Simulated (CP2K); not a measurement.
# Core excitations of boron trifluoride at the B K edge

Boron trifluoride (BF₃) as a free molecule: its B 1s excitations, computed by linear-response time-dependent DFT in CP2K (PBE with 45 % exact exchange, aug-cc-pVTZ basis) at a relaxed geometry; the core level is corrected by the GW2X method. Each line is drawn as a Gaussian of 0.4 eV full width. The dashed line marks the ionisation threshold.

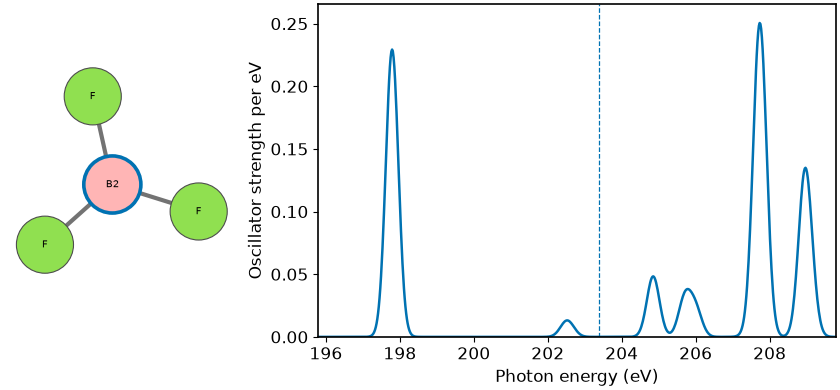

The first maximum lies at 197.8 eV, 5.6 eV below the threshold at 203.4 eV. Vibrations and relativity are left out; lines and thresholds can be off by up to about 3 eV. Above the threshold the continuum is cut into single lines by the finite basis, so their positions mean little.

The run (CP2K, core-level spectrum, PBEh(45%), all-electron, BF3, 4 atoms, basis aug-cc-pVTZ) took 22 s on 2 threads of Arm Neoverse V1, shared host.
